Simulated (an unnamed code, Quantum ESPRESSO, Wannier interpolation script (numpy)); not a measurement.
# 1 ML V on Ta(110), 1 substrate layers: anomalous Hall and Nernst conductivities from Wannier functions

Wanted: a Wannier model of 1 ML V on Ta(110), 1 substrate layers with spin–orbit coupling, checked against the run, and its Hall response.

Program: the unnamed code. Level of theory: PBE, plane waves, spinors with spin–orbit coupling; Wannier interpolation. Results are calculated unless marked as measured.

**1. The structure**

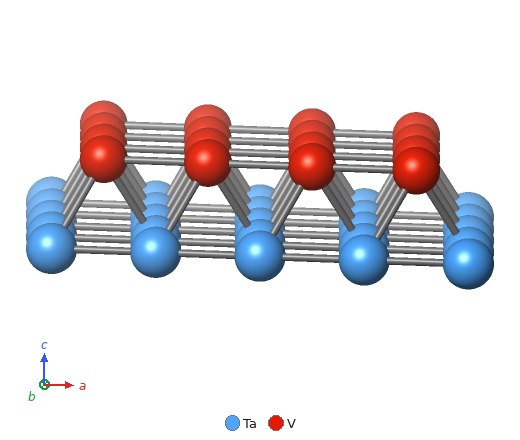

Start, viewed nearly edge on; tantalum blue, vanadium red. 4×4×1 cells are drawn. Some periodic images of atoms are drawn too.

The cell holds 2 atoms: 1 Ta and 1 V. Its edges and angles: a = 2.860 Å, b = 2.860 Å, c = 16.224 Å, α = 90.0°, β = 90.0°, γ = 109.5°. pseudomorphic film on a typed substrate lattice, hard-sphere layer spacings, unrelaxed, 14 A of vacuum. Vacuum lies along c.

 

**2. The state with spin–orbit coupling**

Without spin–orbit coupling the anomalous Hall conductivity of a collinear magnet vanishes, so the run uses two-component states. It also sets the energy scale for the windows of the Wannier step. With the coupling on, the direction of the moments lowers the symmetry and decides which components may be finite. A path through the zone is solved too, as a test for the model.

Starting order: parallel moments, majority spin along (0.00, 0.00, 1.00).

File input.yaml:

```yaml
crystal:
  lattice:
    - [1.65128, -2.335263, 0.0]
    - [1.65128, 2.335263, 0.0]
    - [0.0, 0.0, 16.224062]
  atoms:
    - { symbol: Ta, position: [0.0, 0.0, 0.431458] }
    - { symbol: V, position: [0.5, 0.5, 0.568542], spin: 1.5, spin_axis: [0.0, 0.0, 1.0] }
kpoints:
  mp_grid: { grid: [8, 8, 1] }
  band_path:
    path:
      - [0.0, 0.0, 0.0]
      - [0.5, -0.5, 0.0]
      - [0.6250000459, -0.3749999541, 0.0]
      - [0.3749999541, 0.3749999541, 0.0]
      - [0.0, 0.0, 0.0]
      - [0.5, 0.0, 0.0]
    npoints: 15
scf:
  occupations: { method: gaussian, width: 0.01 }
  n_extra_bands: 28
  max_iter: 120
hamiltonian:
  xc: pbe
  pseudopotentials: { kind: nc_fr }
magnetization:
  noncollinear: true
  spin_orbit: true
basis:
  ecutwfc: 910.0
  xc_grid: 2
output:
  write_bands: true
  eigenvalues: true
checkpoint:
  write: ck
```

Run with:

```bash
dft run input.yaml --threads 2 --pin off --max-ram 6144MiB --backend cpu --events-out ev --progress --plain --runs-dir out
```

Numbers of over 12 decimals in the logs are rounded to 6 here.

Output:

```text
Warning: basis.ecutwfc = 910 eV is below the records' recommended 1142.878222 eV, and the density's cutoff is lower with it unless basis.ecutrho_ratio is high enough to keep the records' density cutoff: compare with a run at a higher cutoff
scf.n_extra_bands = 28 over 26 filled bands (N_el = 26.0): the run solves 54 bands
Engine: dft, aarch64-unknown-linux-gnu
Pseudopotentials: kind: nc_fr
Pseudopotential: Ta, nc_fr, valence charge 13, recommended cutoff 789.130201 eV (normal), Ta.nc_fr.paw (PseudoDojo's, or run here from an input of PseudoDojo's: the run reads no file of this project's for it)
Pseudopotential: V, nc_fr, valence charge 13, recommended cutoff 1142.878222 eV (normal), V.nc_fr.paw (PseudoDojo's, or run here from an input of PseudoDojo's: the run reads no file of this project's for it)
Functional definition: PBE
  parameter kappa = 0.804
  parameter beta = 0.066725
  exchange = pbe_x(kappa = kappa, mu = beta*pi^2/3)
  correlation = pbe_c(beta = beta)
Crystal: 2 atoms, lattice volume = 125.126 Å³
Basis set: ecut = 910 eV, 7721 PW (Γ), exchange–correlation on 60×60×320 points (8 copies of the dense FFT grid, shifted against one another)
Bands: 54, of which v1, the nominal top of the filled ones, is band 26 counted from 1 (25 counted from 0)
Symmetry: 2 space group operations + 2 with time reversal
Magnetic group: BNS 35.168 (UNI 266), of the structure as read, at distance tolerance 5.0e-5 Å
k-points: 21 of 64 (time reversal used)
Projection manifold: j_resolved (fully-relativistic pseudo-atomic orbitals)
Non-local potential: Ta, projectors of the file, l = 0: 2, l = 1: 4, l = 2: 4, l = 3: 4
Non-local potential: V, projectors of the file, l = 0: 2, l = 1: 4, l = 2: 4
Initial density: superposition of atomic densities (neutral atoms: chi_scale 0, normalization atom)
Starting moments: Σ|m| = 1.5 μB on 1 of 2 sites
Initial wavefunctions: pseudopotential atomic-orbital guess
Functional: x = pbe(κ = 0.804, μ = 0.219515), c = pbe(β = 0.066725)
SCF iter   1: F=—  HF=-3782.083227 eV  |F-HF|=—  |Δ(HF+E_count)|=         —  Δρ=4.04e-2  dr2=1.00e1  dr2_m=1.86e-1  ethr=3.10e-3  |M|=1.52e0 ∫|m|=1.64e0 μB  |m|>n=1.2e-1 m-floor=1.2e-1 τ_xc=0.0e0 mc-row=1.2e-1  β_m=0.30  ⟨swp⟩=11.2  Hψ=8810  notcnv=0  defer=245
preconditioner: auto → none  [insulator: Δε(μ)=0.021 eV  Ē_g=8.174 eV  σ=0.010 eV  W_gap=0.77  n_scr=10 (ndim 8)  ℏωp=10.5 eV  f_vac=0.577  D(μ)=4.34/eV (n_scr^D=32)  ε∞_Penn≈2.6]
SCF iter   2: F=—  HF=-3787.418634 eV  |F-HF|=—  |Δ(HF+E_count)|=    5.34e0  Δρ=1.37e-1  dr2=1.84e2  dr2_m=1.04e0  ethr=3.10e-3  |M|=5.70e-1 ∫|m|=6.65e-1 μB  |m|>n=1.0e-1 m-floor=1.0e-1 τ_xc=1.8e-3 mc-row=1.0e-1 uncertified=6  β_m=0.30  ⟨swp⟩=5.1  Hψ=2467  notcnv=0  defer=459
SCF iter   3: F=—  HF=-3786.490558 eV  |F-HF|=—  |Δ(HF+E_count)|=   9.28e-1  Δρ=1.42e-1  dr2=1.84e2  dr2_m=1.04e-1  ethr=3.10e-3  |M|=1.23e0 ∫|m|=1.37e0 μB  |m|>n=8.5e-2 m-floor=8.5e-2 τ_xc=1.2e-3 mc-row=8.5e-2 uncertified=38  β_m=1.00  ⟨swp⟩=4.8  Hψ=2620  notcnv=0  defer=441
SCF iter   4: F=—  HF=-3780.641785 eV  |F-HF|=—  |Δ(HF+E_count)|=    5.85e0  Δρ=2.69e-2  dr2=2.06e0  dr2_m=8.47e-2  ethr=3.10e-3  |M|=1.13e0 ∫|m|=1.26e0 μB  |m|>n=1.6e-1 m-floor=1.6e-1 τ_xc=2.1e-3 mc-row=1.6e-1 uncertified=6466  β_m=0.30  ⟨swp⟩=4.2  Hψ=1960  notcnv=0  defer=442
SCF iter   5: F=—  HF=-3780.565812 eV  |F-HF|=—  |Δ(HF+E_count)|=   7.60e-2  Δρ=1.82e-2  dr2=1.19e0  dr2_m=2.83e-2  ethr=3.10e-3  |M|=1.28e0 ∫|m|=1.40e0 μB  |m|>n=1.2e-1 m-floor=1.2e-1 τ_xc=1.7e-3 mc-row=1.2e-1 uncertified=10315  β_m=1.00  ⟨swp⟩=3.9  Hψ=1865  notcnv=0  defer=438
SCF iter   6: F=—  HF=-3780.618373 eV  |F-HF|=—  |Δ(HF+E_count)|=   5.26e-2  Δρ=1.20e-2  dr2=2.99e-1  dr2_m=2.16e-2  ethr=3.10e-3  |M|=1.52e0 ∫|m|=1.63e0 μB  |m|>n=2.9e-2 m-floor=2.9e-2 τ_xc=2.1e-3 mc-row=2.9e-2 uncertified=13649  β_m=1.00  ⟨swp⟩=2.7  Hψ=1037  notcnv=0  defer=440
SCF iter   7: F=—  HF=-3780.605266 eV  |F-HF|=—  |Δ(HF+E_count)|=   1.31e-2  Δρ=3.86e-3  dr2=3.19e-2  dr2_m=3.33e-3  ethr=1.15e-3  |M|=1.59e0 ∫|m|=1.73e0 μB  |m|>n=4.7e-2 m-floor=4.7e-2 τ_xc=2.3e-3 mc-row=4.7e-2 uncertified=7580  β_m=1.00  ⟨swp⟩=3.2  Hψ=1461  notcnv=0  defer=439
SCF iter   8: F=—  HF=-3780.614980 eV  |F-HF|=—  |Δ(HF+E_count)|=   9.71e-3  Δρ=4.66e-3  dr2=7.24e-2  dr2_m=6.29e-3  ethr=1.23e-4  |M|=1.68e0 ∫|m|=1.83e0 μB  |m|>n=9.9e-3 m-floor=1.0e-2 τ_xc=3.0e-3 mc-row=1.0e-2 uncertified=4833  β_m=1.00  ⟨swp⟩=3.5  Hψ=1735  notcnv=0  defer=443
SCF iter   9: F=—  HF=-3780.614314 eV  |F-HF|=—  |Δ(HF+E_count)|=   6.67e-4  Δρ=3.17e-3  dr2=8.49e-3  dr2_m=2.92e-3  ethr=1.23e-4  |M|=1.77e0 ∫|m|=1.92e0 μB  |m|>n=1.1e-2 m-floor=1.1e-2 τ_xc=3.2e-3 mc-row=1.1e-2 uncertified=11921  β_m=1.00  ⟨swp⟩=3.0  Hψ=1204  notcnv=0  defer=438
SCF iter  10: F=—  HF=-3780.616489 eV  |F-HF|=—  |Δ(HF+E_count)|=   2.18e-3  Δρ=1.26e-3  dr2=4.23e-3  dr2_m=4.90e-4  ethr=3.27e-5  |M|=1.77e0 ∫|m|=1.95e0 μB  |m|>n=2.4e-2 m-floor=2.4e-2 τ_xc=3.9e-3 mc-row=2.4e-2 uncertified=12743  β_m=0.30  ⟨swp⟩=3.1  Hψ=1390  notcnv=0  defer=438
[...]
spin-set hold released at iteration 10 (site moments contracting): the magnetisation degrees of freedom join the quasi-Newton model from the next iteration; the mixer history was flushed
[...]
SCF iter  19: F=—  HF=-3780.617562 eV  |F-HF|=—  |Δ(HF+E_count)|=   1.42e-4  Δρ=5.03e-4  dr2=2.94e-4  dr2_m=7.85e-5  ethr=2.67e-7  |M|=1.79e0 ∫|m|=2.03e0 μB  |m|>n=6.9e-6 m-floor=1.0e-5 τ_xc=1.0e-2 mc-row=1.0e-5 uncertified=28187  β_m=0.10  ⟨swp⟩=2.8  Hψ=1496  notcnv=0  defer=435
SCF iter  20: F=—  HF=-3780.617606 eV  |F-HF|=—  |Δ(HF+E_count)|=   4.47e-5  Δρ=2.37e-4  dr2=2.60e-5  dr2_m=2.07e-5  ethr=2.67e-7  |M|=1.79e0 ∫|m|=2.03e0 μB  |m|>n=0.0e0 m-floor=0.0e0 τ_xc=1.0e-2 mc-row=0.0e0 uncertified=991  β_m=0.41  ⟨swp⟩=2.9  Hψ=1112  notcnv=0  defer=435
SCF iter  21: F=—  HF=-3780.617635 eV  |F-HF|=—  |Δ(HF+E_count)|=   2.81e-5  Δρ=3.19e-4  dr2=5.30e-4  dr2_m=2.42e-5  ethr=9.98e-8  |M|=1.80e0 ∫|m|=2.04e0 μB  |m|>n=0.0e0 m-floor=0.0e0 τ_xc=9.9e-3 mc-row=0.0e0 uncertified=951  β_m=0.44  ⟨swp⟩=3.0  Hψ=1394  notcnv=0  defer=435  recentre
SCF iter  22: F=—  HF=-3780.617610 eV  |F-HF|=—  |Δ(HF+E_count)|=   2.43e-5  Δρ=2.18e-4  dr2=2.64e-6  dr2_m=1.55e-5  ethr=9.98e-8  |M|=1.79e0 ∫|m|=2.03e0 μB  |m|>n=0.0e0 m-floor=0.0e0 τ_xc=9.2e-3 mc-row=0.0e0 uncertified=892  β_m=0.28  ⟨swp⟩=2.7  Hψ=1221  notcnv=0  defer=435
SCF iter  23: F=—  HF=-3780.617632 eV  |F-HF|=—  |Δ(HF+E_count)|=   2.13e-5  Δρ=7.08e-5  dr2=3.78e-6  dr2_m=2.29e-6  ethr=1.02e-8  |M|=1.80e0 ∫|m|=2.03e0 μB  |m|>n=0.0e0 m-floor=0.0e0 τ_xc=8.7e-3 mc-row=0.0e0 uncertified=1164  β_m=0.50  ⟨swp⟩=3.4  Hψ=1658  notcnv=0  defer=433
SCF iter  24: F=—  HF=-3780.617634 eV  |F-HF|=—  |Δ(HF+E_count)|=   2.65e-6  Δρ=4.56e-5  dr2=4.47e-6  dr2_m=7.02e-7  ethr=1.02e-8  |M|=1.80e0 ∫|m|=2.04e0 μB  |m|>n=0.0e0 m-floor=0.0e0 τ_xc=8.2e-3 mc-row=0.0e0 uncertified=7057  β_m=0.62  ⟨swp⟩=2.6  Hψ=1358  notcnv=0  defer=433
SCF iter  25: F=—  HF=-3780.617635 eV  |F-HF|=—  |Δ(HF+E_count)|=   9.38e-7  Δρ=2.38e-5  dr2=1.47e-6  dr2_m=1.99e-7  ethr=1.02e-8  |M|=1.80e0 ∫|m|=2.04e0 μB  |m|>n=0.0e0 m-floor=0.0e0 τ_xc=8.0e-3 mc-row=0.0e0 uncertified=7228  β_m=0.70  ⟨swp⟩=3.0  Hψ=1171  notcnv=0  defer=433
SCF iter  26: F=—  HF=-3780.617636 eV  |F-HF|=—  |Δ(HF+E_count)|=   2.99e-7  Δρ=1.23e-5  dr2=2.73e-7  dr2_m=4.94e-8  ethr=5.65e-9  |M|=1.80e0 ∫|m|=2.04e0 μB  |m|>n=0.0e0 m-floor=0.0e0 τ_xc=7.9e-3 mc-row=0.0e0 uncertified=6956  β_m=0.59  ⟨swp⟩=2.2  Hψ=943  notcnv=0  defer=433
SCF iter  27: F=—  HF=-3780.617636 eV  |F-HF|=—  |Δ(HF+E_count)|=   5.28e-8  Δρ=6.35e-6  dr2=2.62e-7  dr2_m=1.52e-8  ethr=1.05e-9  |M|=1.80e0 ∫|m|=2.04e0 μB  |m|>n=0.0e0 m-floor=0.0e0 τ_xc=7.9e-3 mc-row=0.0e0 uncertified=6960  β_m=0.58  ⟨swp⟩=3.5  Hψ=1314  notcnv=0  defer=433
SCF iter  28: F=-3780.617636 eV  HF=-3780.617636 eV  |F-HF|=9.22e-10  |Δ(HF+E_count)|=   6.14e-9  Δρ=1.98e-6  dr2=1.07e-9  dr2_m=1.51e-9  ethr=3.85e-10  |M|=1.80e0 ∫|m|=2.04e0 μB  |m|>n=0.0e0 m-floor=0.0e0 τ_xc=7.8e-3 mc-row=0.0e0 uncertified=7005  ⟨swp⟩=17.2  Hψ=8921  notcnv=0
SCF 1 converged in 28 iterations: F = -3780.617636 eV  dr2 = 1.07e-9
NSCF: frozen V_eff on 76 k-points
SCF converged after 28 iterations
Magnetization: |M| = 1.7974 μB,  M = (-0.0000, +0.0000, +1.7974) μB
Absolute magnetization: 2.0382 μB (∫|m|)
  site 0: m = (+0.0000, -0.0000, -0.0484) μB, |m| = 0.0484 μB  (R = 1.14 Å)
  site 1: m = (+0.0000, +0.0000, +1.4521) μB, |m| = 1.4521 μB  (R = 1.14 Å)
Free energy (F): -3780.617636 eV
Harris-Foulkes:  -3780.617636 eV  (|F-HF|=9.22e-10)
Internal energy: -3780.617461 eV  (E = F + TS)
E sigma→0 (E₀):  -3780.617549 eV
Entropy (-TS):   -0.000174 eV (-0.087 meV/atom)
Fermi energy:    1.637348 eV
--- Per-component energies (eV) ---
  E_band       = -674.842278
  E_kinetic    = 1294.141219
  E_local      = -14425.851660  (includes V_loc(G=0)·N_el)
  E_nonlocal   = 137.435857
  E_hartree    = 6452.889420
  E_xc         = -711.294233
  E_vxc        = -586.344708  (∫ρ·V_xc dr)
  E_ewald      = 3472.061936
  E_smearing   = -0.000174  (= −TS)
  E_closure    = 0.000000  (closes the sum)
  Σ components = -3780.617636   (vs F -3780.617636, Δ=0.00e0)
--- Band table (eV; the first three rows and the last of 21) ---
  k-point 0: bands = [... 22 lower, 0.6255, 1.0508, 1.1424, 1.3182, 1.6497, 1.9964, 2.0625, 2.1816, ... 24 higher]
  k-point 1: bands = [... 22 lower, 0.6477, 1.0227, 1.0997, 1.3187, 1.6622, 1.9625, 2.0268, 2.2551, ... 24 higher]
  k-point 2: bands = [... 22 lower, 0.6600, 0.7497, 0.8446, 0.9699, 1.6942, 1.8755, 2.1499, 2.2775, ... 24 higher]
  k-point 20: bands = [... 22 lower, 0.5880, 1.3285, 1.5031, 2.2687, 2.3601, 3.2140, 3.4580, 3.5629, ... 24 higher]
```

The job ended after 3.7 min (2 threads of Arm Neoverse V2, shared host; peak memory 1.7 GiB).

In the SCF lines HF is the Harris–Foulkes energy and dr2 the Hartree energy of the density residual, in eV; the loop may stop once dr2 is under the threshold and the program's other checks hold. Hψ counts applications of the Hamiltonian.

Read from the output:

* Fermi energy: 1.637 eV
* magnetization: 1.797 μB

Spin moment about the atom, smooth weight 0.5 Å wide by atom:

| atom | x (μB) | y (μB) | z (μB) | size |
| --- | --- | --- | --- | --- |
| Ta1 | 0.00 | 0.00 | -0.03 | 0.03 |
| V2 | 0.00 | 0.00 | 1.35 | 1.35 |

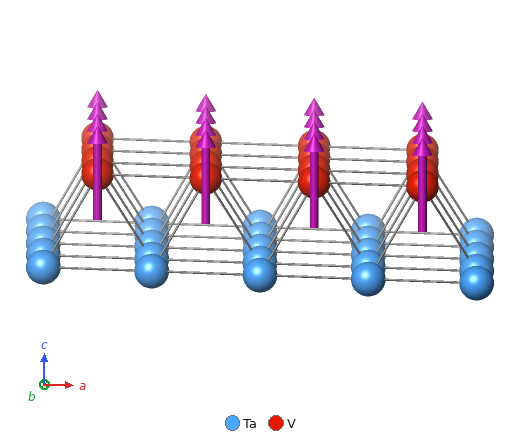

Spin moment about the atom, smooth weight 0.5 Å wide as arrows, the longest 1.35 μB. 4×4×1 cells are drawn. Some periodic images of atoms are drawn too.

The run ends ferromagnetic, in the typed pattern.

The cutoff lies under the one recommended for these potentials, to save time; total energies need not be converged at it.

**3. The Wannier set**

Hall sums need up to millions of k-points, far too many to solve directly. Wannier functions carry the Hamiltonian from a coarse mesh to any point. States in the frozen window are kept exactly on the mesh, and the wide outer window gives the s and p orbitals states to project on.

Trial orbitals: Ta 6s, Ta 6p, Ta 5d, V 4s, V 4p and V 3d (36 spinor functions). The windows are counted from the Fermi energy of the run before: outer to 38.0 eV above it, frozen to 3.0 eV.

input.yaml, the sections that differ from step 2:

```yaml
kpoints:
  mp_grid: { grid: [8, 8, 1] }
checkpoint:
  read: ck
  post_process_only: true
output:
  wannier:
    kmesh: [5, 5, 1]
    projections:
      - { species: Ta, l: s, shell: 6 }
      - { species: Ta, l: p, shell: 6 }
      - { species: Ta, l: d, shell: 5 }
      - { species: V, l: s, shell: 4 }
      - { species: V, l: p, shell: 4 }
      - { species: V, l: d, shell: 3 }
    seedname: w
    disentanglement: { window: [-4.96, 39.64], frozen_window: [-4.96, 4.64] }
# crystal, scf, hamiltonian, magnetization, basis: as in step 2
```

Output:

```text
[...]
Ta: the file doesn't list 6p, so it is added from the neutral free atom
V: the file doesn't list 4p, so it is added from the neutral free atom
[...]
Crystal: 2 atoms, lattice volume = 125.126 Å³
Basis set: ecut = 910 eV, 7721 PW (Γ), exchange–correlation on 60×60×320 points (8 copies of the dense FFT grid, shifted against one another)
Bands: 54, of which v1, the nominal top of the filled ones, is band 26 counted from 1 (25 counted from 0)
Symmetry: 2 space group operations + 2 with time reversal
[...]
k-points: 21 of 64 (time reversal used)
Projection manifold: j_resolved (fully-relativistic pseudo-atomic orbitals)
[...]
Stability of the state it starts from, as read at its close in the noncollinear treatment: not read negative (Ritz values of 1 − χ₀K, real part plus size of imaginary part, from 0.22 to 0.28, by its mixing steps under the symmetry group of the SCF that read it)
Starting moments: Σ|m| = 1.5 μB on 1 of 2 sites; this step starts from the density that it was given
[...]
NSCF: frozen V_eff on 21 k-points
SCF 1: post-processed at a frozen density
[...]
WARN: eigensolver did not converge (k=9): 2 band(s) unlocked after 2 eigensolves, warm-restarted (20 sweeps on the last) at ethr=2.52e-12 eV (storage-precision floor; scheduled 1.00e-12 eV) (lowest unlocked band 52, counted from 0; max residual 3.38e-4 eV among the unlocked bands, 3.38e-4 eV over every band; other slots of this pass that fall short are told together in one closing line; warning suppressed until the next SCF loop or pass starts)
the Wannier pass solved 11 of the 25 points of its mesh, and has the states at the others by symmetry: states obtained by the crystal's operations at points that were solved too leave a residual of 2.58e-13 eV (read by the count's bands and the next), within 1.67e-5 eV
[...]
post-processed at a frozen density (a non-self-consistent diagonalisation pass)
Frozen density: held to its close (this run's Kohn–Sham map moves it by 1.014 times the closing residual that it is held to, a close tighter than 2.5e-8 e/Å³ being held as that figure; up to 4 times is held)
Magnetization: |M| = 1.7974 μB,  M = (-0.0000, +0.0000, +1.7974) μB
Absolute magnetization: 2.0382 μB (∫|m|)
  site 0: m = (+0.0000, -0.0000, -0.0484) μB, |m| = 0.0484 μB  (R = 1.14 Å)
  site 1: m = (-0.0000, +0.0000, +1.4521) μB, |m| = 1.4521 μB  (R = 1.14 Å)
Free energy (F): -3780.617636 eV
[...]
Internal energy: -3780.617461 eV  (E = F + TS)
E sigma→0 (E₀):  -3780.617549 eV
Entropy (-TS):   -0.000174 eV (-0.087 meV/atom)
Fermi energy:    1.637348 eV
[...]
--- Band table (eV; the first three rows and the last of 21) ---
  k-point 0: bands = [... 22 lower, 0.6255, 1.0508, 1.1424, 1.3182, 1.6497, 1.9964, 2.0625, 2.1816, ... 24 higher]
  k-point 1: bands = [... 22 lower, 0.6477, 1.0227, 1.0997, 1.3187, 1.6622, 1.9625, 2.0268, 2.2551, ... 24 higher]
  k-point 2: bands = [... 22 lower, 0.6600, 0.7497, 0.8446, 0.9699, 1.6942, 1.8755, 2.1499, 2.2775, ... 24 higher]
  k-point 20: bands = [... 22 lower, 0.5880, 1.3285, 1.5031, 2.2687, 2.3601, 3.2140, 3.4580, 3.5629, ... 24 higher]
```

Wall time 10 min (2 threads); peak memory 2.5 GiB; 21 min of CPU time.

The run warns that some states missed the solver's threshold; the test on the path below shows whether that reached the model.

The run wrote the overlaps, projections and energies for the next step.

(Continued in part 2 of 2.)

[Logs and program files are shortened in this print: banners, set-up blocks, solver, clock and traceback lines can be left out without a mark of their own.]

[Logs are printed without paths, hosts, clocks, repeated set-up lines and the standing remarks that a program may print on its own settings, such as how far it seeks lower states.]

[Hosts, paths, dates, database ids (printed as entryN), source tags and the programs' standing remarks are cut or masked in the printed files.]

[Where a cell is said to come from a database of computed structures, the database is the Materials Project.]

[Lattice constants of own cells that a recipe calls measured were typed without a cited source.]

[This study's Quantum ESPRESSO runs used version 7.5.]
